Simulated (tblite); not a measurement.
Run report: C18H16, geometry relaxation (part 1 of 2)

- system: C18H16 ((4,4) carbon nanotube piece)
- method: GFN2-xTB geometry optimisation, gas phase (tblite 0.8.0)

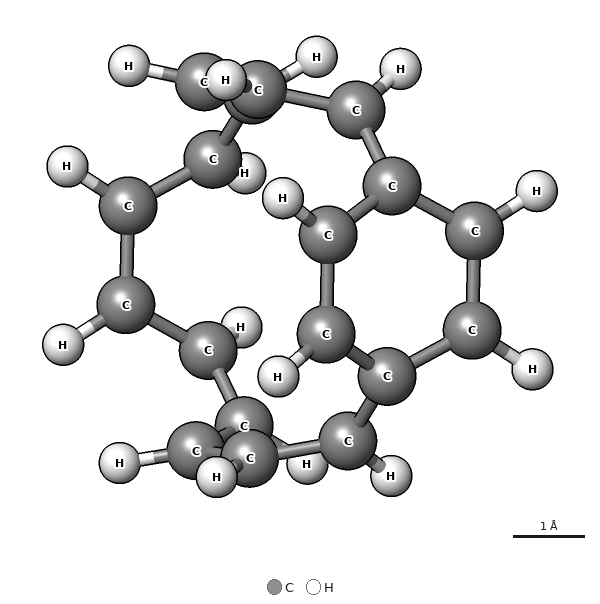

*The structure as given in the input (ball-and-stick view, seen at a tilt).*

Input
```
{"job": {"kind": "relax", "xc": "GFN2-xTB", "basis": "xTB"}, "charge": 0, "multiplicity": 1}
C      2.572100    -0.040600    -1.665400
C      2.200600     1.319800    -1.670700
C      1.778000     1.876600    -0.433000
C      0.556400     2.585200    -0.440200
C     -1.501800     2.308700     0.799100
C     -2.065800     1.878400    -0.436600
C     -2.764300     0.664800    -0.437300
C     -2.490100    -1.392100     0.797200
C     -2.059800    -1.958600    -0.434400
C     -0.849600    -2.659200    -0.432400
C      1.209100    -2.388700     0.793600
C      1.770300    -1.958500    -0.434000
C      2.471400    -0.740000    -0.429000
C      2.569400    -0.039400     0.793000
C      2.201600     1.322300     0.795900
C     -0.146700     2.673800     0.802000
C     -2.856400    -0.036900     0.796600
C     -0.145900    -2.754200     0.794700
H      2.906600    -0.531700    -2.571100
H      2.253800     1.916600    -2.570900
H      0.164900     3.041100    -1.342300
H     -2.100200     2.358500     1.705300
H     -1.949800     2.473800    -1.337200
H     -3.225200     0.269000    -1.345300
H     -2.540100    -1.990700     1.706400
H     -2.658900    -1.848000    -1.341300
H     -0.456200    -3.112600    -1.344500
H      1.809000    -2.434000     1.706700
H      1.664100    -2.546400    -1.345800
H      2.908300    -0.533100     1.708900
H      2.254600     1.916300     1.704400
H      0.348000     3.014600     1.705700
H     -3.197900     0.456000     1.703600
H     -0.637500    -3.092200     1.709200
```

The first line tells a small driver script what to run in tblite; the rest is the geometry in Å.

Command:
```bash
OMP_NUM_THREADS=1 python <driver script> task.json out
```

What the program printed
```
step      E/eV     max force
  0   -1263.36932    3.950
  1   -1264.40264    2.577
  2   -1264.74094    0.647
  3   -1264.82932    0.570
  4   -1264.97016    0.404
  5   -1264.99099    0.373
  6   -1265.03623    0.556
  7   -1265.07229    0.381
  8   -1265.08453    0.225
  9   -1265.09231    0.183
 10   -1265.09987    0.217
 11   -1265.10888    0.252
 12   -1265.11668    0.194
 13   -1265.12378    0.162
 14   -1265.13123    0.179
 15   -1265.13998    0.219
 16   -1265.14882    0.206
 17   -1265.15705    0.200
 18   -1265.16416    0.211
 19   -1265.16871    0.158
 20   -1265.17086    0.077
 21   -1265.17199    0.063
 22   -1265.17308    0.074
 23   -1265.17424    0.076
 24   -1265.17532    0.072
 25   -1265.17642    0.090
 26   -1265.17782    0.114
 27   -1265.17980    0.113
 28   -1265.18217    0.096
 29   -1265.18444    0.091
 30   -1265.18643    0.090
 31   -1265.18857    0.090
 32   -1265.19103    0.104
 33   -1265.19342    0.103
 34   -1265.19538    0.079
 35   -1265.19730    0.112
 36   -1265.19992    0.123
 37   -1265.20388    0.156
 38   -1265.20871    0.155
 39   -1265.21279    0.108
 40   -1265.21585    0.091
 41   -1265.21870    0.103
 42   -1265.22160    0.103
 43   -1265.22492    0.108
 44   -1265.22881    0.111
 45   -1265.23281    0.136
 46   -1265.23705    0.142
 47   -1265.24225    0.131
 48   -1265.24825    0.120
 49   -1265.25463    0.133
 50   -1265.26013    0.195
 51   -1265.26723    0.306
 52   -1265.27493    0.267
 53   -1265.29611    0.262
 54   -1265.30870    0.423
 55   -1265.32339    0.317
 56   -1265.33669    0.403
 57   -1265.34704    0.366
 58   -1265.35965    0.271
 59   -1265.37681    0.302
 60   -1265.39705    0.349
 61   -1265.42339    0.614
 62   -1265.43795    0.401
 63   -1265.47564    0.383
 64   -1265.49826    0.334
 65   -1265.51513    0.226
 66   -1265.52434    0.190
 67   -1265.53276    0.144
 68   -1265.53771    0.155
 69   -1265.54443    0.124
 70   -1265.55076    0.165
 71   -1265.55366    0.161
 72   -1265.55627    0.077
 73   -1265.55873    0.071
 74   -1265.55984    0.075
 75   -1265.56285    0.142
 76   -1265.56562    0.135
 77   -1265.56833    0.097
 78   -1265.57094    0.095
 79   -1265.57370    0.147
 80   -1265.57649    0.134
 81   -1265.57920    0.115
 82   -1265.58153    0.070
 83   -1265.58312    0.074
 84   -1265.58466    0.083
 85   -1265.58610    0.108
 86   -1265.58758    0.098
 87   -1265.58874    0.062
 88   -1265.58947    0.045
 89   -1265.59000    0.038
 90   -1265.59059    0.040
 91   -1265.59131    0.044
 92   -1265.59203    0.054
 93   -1265.59262    0.054
 94   -1265.59307    0.036
 95   -1265.59345    0.036
 96   -1265.59377    0.029
 97   -1265.59405    0.038
 98   -1265.59430    0.034
 99   -1265.59453    0.023
100   -1265.59471    0.023
101   -1265.59486    0.021
102   -1265.59501    0.024
103   -1265.59516    0.024
104   -1265.59533    0.022
105   -1265.59549    0.021
106   -1265.59564    0.022
107   -1265.59579    0.019
```

Trajectory as extended XYZ (Å, eV, eV/Å), 14 of the 24 frames kept, from step=0 to step=107
```
34
Properties=species:S:1:pos:R:3:forces:R:3 step=0 energy=-1263.36932
C     2.5721   -0.0406   -1.6654   -0.0180   3.4180  -0.5460
C     2.2006    1.3198   -1.6707    1.8580  -3.0270  -0.4110
C     1.7780    1.8766   -0.4330   -3.0790   1.6480  -0.5380
C     0.5564    2.5852   -0.4402    2.4930  -0.2560   0.3930
C    -1.5018    2.3087    0.7991    3.2370   1.6970   0.5080
C    -2.0658    1.8784   -0.4366   -2.4330  -2.7350  -0.4800
C    -2.7643    0.6648   -0.4373    1.0860   3.5000  -0.7150
C    -2.4901   -1.3921    0.7972   -1.7680   3.4160   0.6830
C    -2.0598   -1.9586   -0.4344    2.5910  -2.4170  -0.6990
C    -0.8496   -2.6592   -0.4324   -3.4960   1.0460  -0.8420
C     1.2091   -2.3887    0.7936   -2.8360  -1.8920   0.6570
C     1.7703   -1.9585   -0.4340    2.1010   1.3300  -0.1620
C     2.4714   -0.7400   -0.4290   -1.6370  -2.6070  -0.6410
C     2.5694   -0.0394    0.7930   -0.2220   3.7150   1.0690
C     2.2016    1.3223    0.7959    1.7410  -3.4630   0.7640
C    -0.1467    2.6738    0.8020   -3.3400   0.0900   0.0510
C    -2.8564   -0.0369    0.7966    0.2450  -3.8810   0.6080
C    -0.1459   -2.7542    0.7947    3.6590   0.1070   0.7980
H     2.9066   -0.5317   -2.5711   -0.2900  -0.0050   0.1630
H     2.2538    1.9166   -2.5709   -0.2630  -0.1440   0.1040
H     0.1649    3.0411   -1.3423    0.0040  -0.3860   0.1050
H    -2.1002    2.3585    1.7053    0.2410  -0.1740  -0.2110
H    -1.9498    2.4738   -1.3372    0.0500  -0.2580   0.1620
H    -3.2252    0.2690   -1.3453    0.3240   0.1380   0.3370
H    -2.5401   -1.9907    1.7064    0.1440   0.2640  -0.2750
H    -2.6589   -1.8480   -1.3413    0.3590   0.0470   0.3290
H    -0.4562   -3.1126   -1.3445   -0.1160   0.3010   0.3210
H     1.8090   -2.4340    1.7067   -0.3670   0.1970  -0.3190
H     1.6641   -2.5464   -1.3458   -0.2010   0.4130   0.2460
H     2.9083   -0.5331    1.7089   -0.2590   0.2510  -0.4660
H     2.2546    1.9163    1.7044   -0.1020  -0.2270  -0.2960
H     0.3480    3.0146    1.7057   -0.1170  -0.2840  -0.1300
H    -3.1979    0.4560    1.7036    0.2290  -0.1260  -0.2270
H    -0.6375   -3.0922    1.7092    0.1800   0.3030  -0.3400
34
Properties=species:S:1:pos:R:3:forces:R:3 step=2 energy=-1264.74094
C     2.5812   -0.0040   -1.6751    0.3660   0.2800   0.1320
C     2.2299    1.2925   -1.6780    0.5160  -0.0020   0.1700
C     1.7359    1.8874   -0.4402   -0.2640  -0.5840   0.0360
C     0.5866    2.5907   -0.4321    0.1410   0.4750   0.2700
C    -1.4715    2.3315    0.8038    0.1720   0.3850  -0.3230
C    -2.0924    1.8580   -0.4413   -0.4250  -0.2020   0.3180
C    -2.7608    0.6984   -0.4448   -0.0200   0.5210   0.3740
C    -2.5121   -1.3648    0.8046   -0.4130   0.3610  -0.3430
C    -2.0412   -1.9849   -0.4417    0.2320  -0.4550   0.3610
C    -0.8836   -2.6562   -0.4419   -0.4640  -0.0370   0.3680
C     1.1857   -2.4179    0.8035   -0.0300  -0.5950  -0.2140
C     1.8008   -1.9492   -0.4332    0.3780  -0.3130   0.3370
C     2.4439   -0.7654   -0.4377   -0.4670   0.3750   0.0220
C     2.5721   -0.0035    0.8080   -0.0010   0.3340  -0.3100
C     2.2237    1.2905    0.8065    0.2230  -0.2830  -0.2800
C    -0.1807    2.6857    0.8037   -0.3380   0.5200  -0.1460
C    -2.8607   -0.0724    0.8028   -0.1580  -0.5260  -0.3370
C    -0.1082   -2.7591    0.8034    0.3310  -0.2190  -0.3530
H     2.8997   -0.5289   -2.5656   -0.1250   0.0670   0.0100
H     2.2490    1.9102   -2.5664   -0.0830  -0.1540   0.0120
H     0.1674    3.0310   -1.3370    0.1220  -0.3320   0.1870
H    -2.0915    2.3557    1.6979    0.2850  -0.0500  -0.1610
H    -1.9509    2.4653   -1.3307   -0.0730  -0.2280   0.1010
H    -3.2171    0.2749   -1.3358    0.1750   0.1790   0.1340
H    -2.5382   -1.9820    1.6979    0.0140   0.2120  -0.1190
H    -2.6489   -1.8489   -1.3321    0.2320  -0.0510   0.1240
H    -0.4615   -3.1054   -1.3356   -0.1570   0.1360   0.1070
H     1.7989   -2.4313    1.6983   -0.2210  -0.0010  -0.0320
H     1.6608   -2.5360   -1.3391   -0.0770   0.3130   0.1560
H     2.9031   -0.5253    1.6977   -0.0240   0.1600  -0.1160
H     2.2537    1.9088    1.6957    0.0470  -0.1460  -0.1240
H     0.3419    3.0080    1.6998   -0.2080  -0.1300  -0.0640
H    -3.1924    0.4499    1.6957    0.1180  -0.1770  -0.1320
H    -0.6308   -3.0852    1.6998    0.1980   0.1660  -0.1640
34
Properties=species:S:1:pos:R:3:forces:R:3 step=4 energy=-1264.97016
C     2.6131    0.0093   -1.6664   -0.0570  -0.2660   0.1180
C     2.2690    1.3007   -1.6662   -0.2060   0.1840   0.1030
C     1.7059    1.8507   -0.4389    0.3830   0.1280   0.0120
C     0.6086    2.6233   -0.4101   -0.1430   0.1770  -0.1980
C    -1.4719    2.3613    0.7832   -0.1550   0.2250   0.0500
C    -2.1136    1.8678   -0.4210   -0.1550   0.1010  -0.0370
C    -2.7787    0.7157   -0.4219   -0.1290   0.1800  -0.0700
C    -2.5386   -1.3677    0.7839   -0.2210   0.0160   0.0810
C    -2.0486   -2.0085   -0.4195   -0.0260  -0.2320  -0.0770
C    -0.8975   -2.6754   -0.4202   -0.0930  -0.1640  -0.0800
C     1.1974   -2.4647    0.7894    0.3470  -0.1040  -0.0460
C     1.8380   -1.9654   -0.4101   -0.0250  -0.2350  -0.2650
C     2.4038   -0.7477   -0.4382    0.3420   0.0280  -0.0010
C     2.5790    0.0038    0.7918   -0.0340  -0.0640   0.0220
C     2.2372    1.2879    0.7910   -0.1070   0.0540   0.0070
C    -0.1953    2.7330    0.7911    0.2600   0.2700  -0.0880
C    -2.8835   -0.0837    0.7823   -0.1830  -0.1180   0.0800
C    -0.0943   -2.7831    0.7822    0.0180  -0.2630   0.0770
H     2.8894   -0.5225   -2.5634    0.0730   0.0220  -0.0140
H     2.2426    1.8971   -2.5643    0.0720   0.0310  -0.0190
H     0.1766    3.0045   -1.3247    0.0410  -0.0730  -0.1070
H    -2.0662    2.3519    1.6836    0.0690   0.0230   0.1510
H    -1.9587    2.4433   -1.3196   -0.0810  -0.0440  -0.1670
H    -3.2004    0.2932   -1.3211    0.0140   0.1020  -0.1360
H    -2.5381   -1.9605    1.6844   -0.0570   0.0420   0.1620
H    -2.6260   -1.8550   -1.3183    0.0630  -0.0730  -0.1370
H    -0.4779   -3.0919   -1.3229   -0.0920  -0.0040  -0.1340
H     1.7789   -2.4324    1.6954   -0.0540  -0.1350   0.2200
H     1.6543   -2.5102   -1.3275    0.0060   0.1060  -0.0600
H     2.8998   -0.5095    1.6834    0.0940  -0.0020   0.0040
H     2.2579    1.8942    1.6816    0.0820   0.0460   0.0100
H     0.3237    2.9979    1.6958   -0.0980   0.0940   0.2460
H    -3.1815    0.4314    1.6814   -0.0260  -0.0660   0.1620
H    -0.6122   -3.0706    1.6846    0.0760   0.0140   0.1310
34
Properties=species:S:1:pos:R:3:forces:R:3 step=5 energy=-1264.99099
C     2.6147    0.0069   -1.6639   -0.1160   0.0330   0.0320
C     2.2692    1.3036   -1.6636   -0.1070  -0.1070   0.0160
C     1.7086    1.8500   -0.4387    0.1400   0.3450   0.0230
C     0.6088    2.6281   -0.4112    0.0970   0.0180  -0.1160
C    -1.4738    2.3671    0.7823    0.0430   0.2500   0.0060
C    -2.1177    1.8698   -0.4200   -0.0510   0.2300  -0.0150
C    -2.7819    0.7199   -0.4211   -0.1940  -0.0230  -0.0130
C    -2.5441   -1.3675    0.7834   -0.1060  -0.2090   0.0260
C    -2.0494   -2.0139   -0.4189   -0.1850  -0.0830  -0.0160
C    -0.9002   -2.6792   -0.4197    0.0760  -0.2170  -0.0130
C     1.2030   -2.4701    0.7875    0.1160  -0.1350  -0.0460
C     1.8408   -1.9696   -0.4121    0.0790   0.0050  -0.1080
C     2.4054   -0.7465   -0.4383    0.2630  -0.2210   0.0280
C     2.5790    0.0038    0.7908   -0.0230  -0.0470   0.0470
C     2.2368    1.2881    0.7899   -0.0700   0.0270   0.0570
C    -0.1930    2.7405    0.7887    0.0130   0.1780  -0.0390
C    -2.8880   -0.0865    0.7819   -0.1970   0.1290   0.0250
C    -0.0925   -2.7888    0.7817    0.1560  -0.1890   0.0030
H     2.8897   -0.5217   -2.5635    0.0660   0.0220   0.0030
H     2.2431    1.8967   -2.5645    0.0660   0.0270   0.0020
H     0.1778    3.0014   -1.3254   -0.0010  -0.0280  -0.1940
H    -2.0632    2.3519    1.6847    0.0530   0.0350   0.1700
H    -1.9605    2.4409   -1.3212   -0.0820  -0.0330  -0.1610
H    -3.1988    0.2961   -1.3219    0.0030   0.1040  -0.1360
H    -2.5389   -1.9581    1.6857   -0.0700   0.0400   0.1540
H    -2.6232   -1.8565   -1.3192    0.0530  -0.0820  -0.1390
H    -0.4806   -3.0909   -1.3239   -0.0810  -0.0230  -0.1490
H     1.7766   -2.4344    1.6985   -0.0290  -0.1300   0.1930
H     1.6538   -2.5066   -1.3275   -0.0130   0.0230  -0.1850
H     2.9009   -0.5083    1.6824    0.0890  -0.0110   0.0140
H     2.2594    1.8937    1.6807    0.0710   0.0510   0.0170
H     0.3209    2.9985    1.6992   -0.0860   0.0950   0.2010
H    -3.1810    0.4289    1.6827   -0.0380  -0.0690   0.1570
H    -0.6097   -3.0693    1.6853    0.0660  -0.0050   0.1580
34
Properties=species:S:1:pos:R:3:forces:R:3 step=7 energy=-1265.07229
C     2.6167    0.0042   -1.6547   -0.1350   0.2910  -0.1050
C     2.2687    1.3062   -1.6550    0.0260  -0.3240  -0.1050
C     1.7234    1.8697   -0.4352   -0.1390   0.2580   0.0090
C     0.6207    2.6530   -0.4176    0.1250  -0.0320   0.1060
C    -1.4781    2.4120    0.7753    0.1950   0.0770  -0.0360
C    -2.1416    1.8935   -0.4122    0.0820   0.1720   0.0160
C    -2.8090    0.7399   -0.4129   -0.0800  -0.1530   0.0620
C    -2.5771   -1.3785    0.7783    0.0920  -0.2370  -0.0210
C    -2.0638   -2.0456   -0.4114   -0.1460   0.1040   0.0700
C    -0.9091   -2.7108   -0.4122    0.1720  -0.0980   0.0500
C     1.2325   -2.5080    0.7769   -0.3470  -0.0730   0.0710
C     1.8640   -1.9865   -0.4190    0.0750   0.0900   0.1580
C     2.4252   -0.7570   -0.4354    0.0470  -0.2120   0.0340
C     2.5787    0.0025    0.7885    0.0510   0.0640   0.0700
C     2.2338    1.2893    0.7884    0.1060  -0.0550   0.0810
C    -0.1873    2.7892    0.7779   -0.3490  -0.1270   0.0860
C    -2.9214   -0.0935    0.7770   -0.0420   0.2430  -0.0180
C    -0.0728   -2.8279    0.7747    0.1410   0.0240  -0.0610
H     2.8938   -0.5149   -2.5612    0.0340   0.0350   0.0460
H     2.2494    1.8933   -2.5624    0.0460  -0.0120   0.0550
H     0.1836    2.9843   -1.3435   -0.0040   0.0610  -0.1910
H    -2.0422    2.3553    1.6984    0.1120   0.1270  -0.0040
H    -1.9752    2.4268   -1.3386   -0.0870   0.0060  -0.0210
H    -3.1910    0.3183   -1.3341   -0.0190   0.1250  -0.0080
H    -2.5481   -1.9436    1.7012   -0.1080   0.0430   0.0090
H    -2.6059   -1.8703   -1.3322    0.0460  -0.1220  -0.0060
H    -0.4990   -3.0880   -1.3385   -0.0650  -0.0610  -0.0440
H     1.7623   -2.4531    1.7210    0.0330  -0.1240  -0.1280
H     1.6499   -2.4895   -1.3442    0.0200  -0.0840  -0.2340
H     2.9117   -0.5025    1.6783    0.0500  -0.0320   0.0870
H     2.2713    1.8941    1.6773    0.0250   0.0530   0.0950
H     0.2996    3.0069    1.7226   -0.0500   0.1160  -0.1480
H    -3.1814    0.4118    1.6981   -0.0680  -0.0900   0.0190
H    -0.5901   -3.0626    1.6970    0.1620  -0.0520   0.0070
34
Properties=species:S:1:pos:R:3:forces:R:3 step=16 energy=-1265.14882
C     2.6093    0.0074   -1.6335    0.0900   0.0280  -0.0700
C     2.2629    1.2998   -1.6338    0.0950   0.0350  -0.0590
C     1.7282    1.8739   -0.4130   -0.0740   0.1900  -0.0260
C     0.6335    2.6648   -0.4344   -0.0200   0.0520   0.0930
C    -1.4833    2.4620    0.7637    0.0190   0.0530  -0.0390
C    -2.1739    1.9241   -0.4003    0.0460   0.0180   0.0240
C    -2.8305    0.7618   -0.3975   -0.0070   0.0150   0.0310
C    -2.5945   -1.3848    0.7745   -0.0370  -0.0410  -0.0390
C    -2.0699   -2.0733   -0.3976   -0.0110  -0.0180   0.0400
C    -0.9210   -2.7533   -0.3995    0.0400   0.0180   0.0240
C     1.2479   -2.5576    0.7394   -0.1210  -0.0540   0.1170
C     1.8792   -1.9894   -0.4343    0.0190  -0.0440   0.1040
C     2.4315   -0.7574   -0.4132    0.0570  -0.1800  -0.0210
C     2.6021    0.0074    0.8082   -0.0710  -0.0390   0.0280
C     2.2564    1.2957    0.8086   -0.0660   0.0070   0.0230
C    -0.1983    2.8409    0.7392   -0.1210  -0.0300   0.1230
C    -2.9405   -0.0964    0.7747   -0.0470   0.0140  -0.0410
C    -0.0535   -2.8740    0.7644    0.0140  -0.0320  -0.0550
H     2.9073   -0.4973   -2.5381    0.0160  -0.0790  -0.0250
H     2.2682    1.8873   -2.5378   -0.0220   0.0640  -0.0200
H     0.2268    2.9932   -1.3794    0.0110  -0.0320  -0.1010
H    -2.0142    2.4479    1.7097   -0.0050   0.0560  -0.1150
H    -2.0466    2.4473   -1.3407   -0.0070   0.0540   0.0740
H    -3.2229    0.3843   -1.3339   -0.0370  -0.0610   0.0650
H    -2.6233   -1.9332    1.7078    0.0390  -0.0650  -0.0470
H    -2.6004   -1.9439   -1.3333   -0.0510   0.0340   0.0680
H    -0.5507   -3.1431   -1.3402    0.0290  -0.0560   0.0700
H     1.7970   -2.5608    1.6698    0.1150  -0.0160   0.0170
H     1.6928   -2.4765   -1.3786   -0.0190   0.0140  -0.1310
H     2.9471   -0.4882    1.7005    0.0310  -0.0580   0.0260
H     2.3083    1.8977    1.7007   -0.0030   0.0630   0.0270
H     0.2763    3.1155    1.6711    0.0750   0.0700  -0.0070
H    -3.2385    0.3642    1.7083   -0.0040   0.0750  -0.0480
H    -0.5207   -3.1278    1.7099    0.0260  -0.0530  -0.1090
```

Run time: the GFN2-xTB geometry optimisation behind this (34 atoms in its input) took 3.4 s of wall time on one thread of Arm Neoverse N1, with a peak memory of 0.17 GiB. The host was shared, so the time is rough.
